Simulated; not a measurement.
Rn²⁺ (Z = 86, 84 electrons); electrons: [Xe] 4f14 5d10 6s2 6p4 (6p1/2: 2, 6p3/2: 2). Computed with the in-house radial solver: Dirac Kohn-Sham, LDA (Slater exchange, Perdew-Wang correlation), spin-unpolarised, spherical densities, point nucleus.

Wanted: the large and small radial components of the 6s1/2 spinor.

The spinor has κ = −1: the large component has l = 0 and 5 radial nodes (r = 0.0173, 0.0703, 0.181, 0.403 and 0.905 bohr), the small one has l = 1. The small component carries 0.018 % of the norm; ⟨r⟩ = 1.81 bohr and the eigenvalue is −40.3 eV.

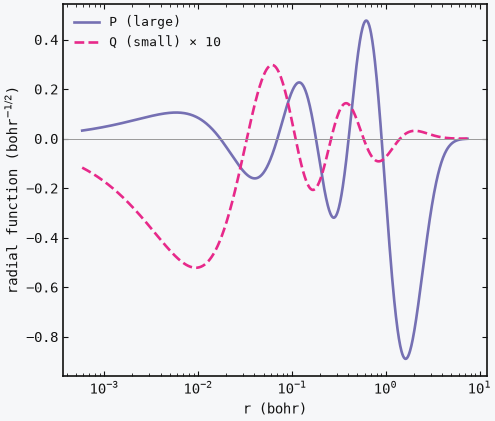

Time and hardware: the run behind this took 0.19 s of wall time on one thread (processor not recorded).
